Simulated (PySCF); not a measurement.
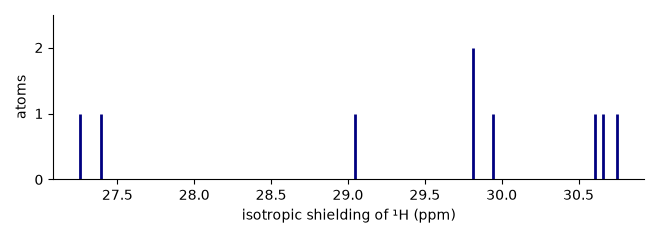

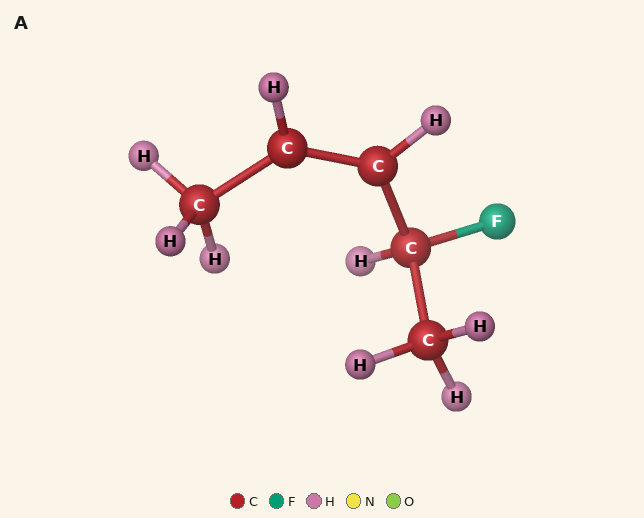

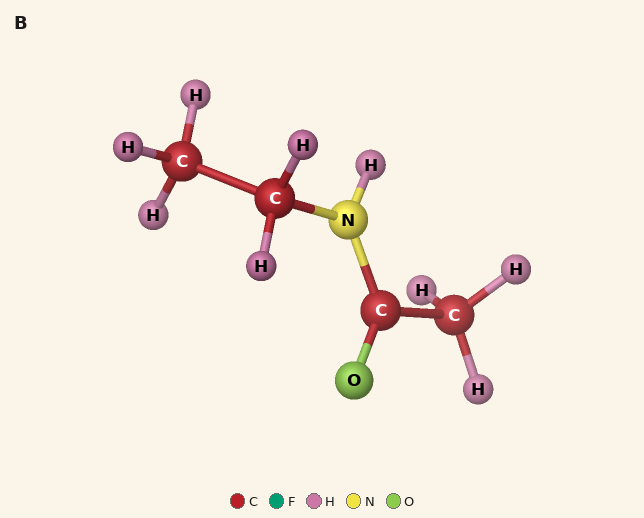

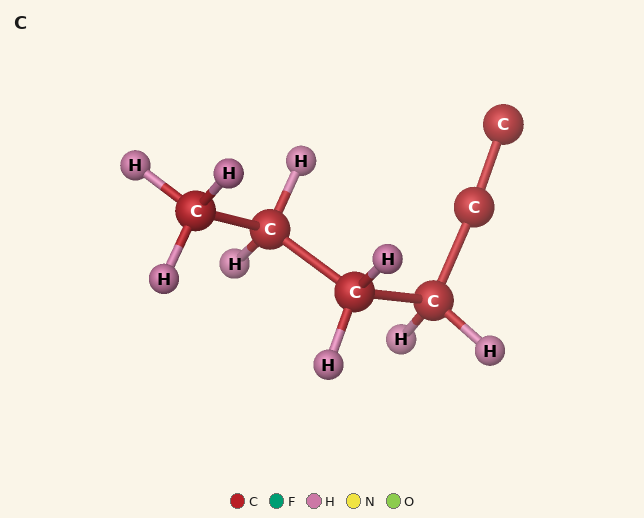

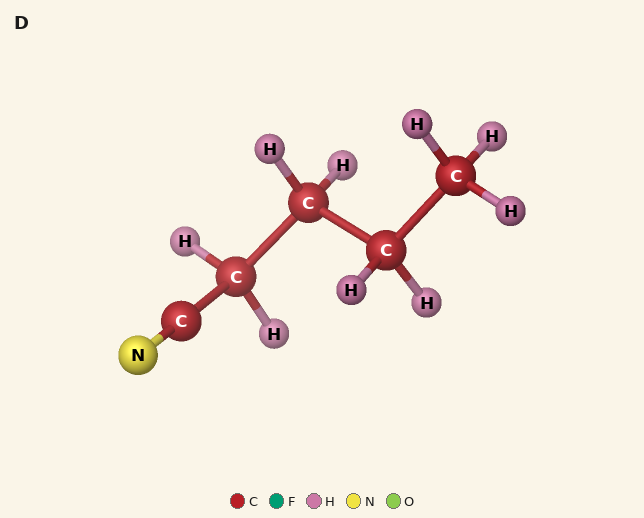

The sticks are computed shieldings of one of the molecules, for one fixed geometry (GFN2-xTB) with near-equal lines merged to their mean. Low shielding means a high chemical shift. Method: GIAO PBE0/pcSseg-1 NMR shielding, non-relativistic, gas phase (PySCF 2.14.0).

### Which molecule gives this pattern?

B, `CCNC(C)=O`. Its 9 H atoms give lines at 27.26, 27.40, 29.05, 29.81 (2 atoms), 29.94, 30.61, 30.66, 30.75 ppm.

Time and hardware: 4 timed runs behind this (PBE0/pcSseg-1 NMR shielding; inputs of 15 atoms) needed 14 to 20 s of wall time each, on one thread (processor not recorded).
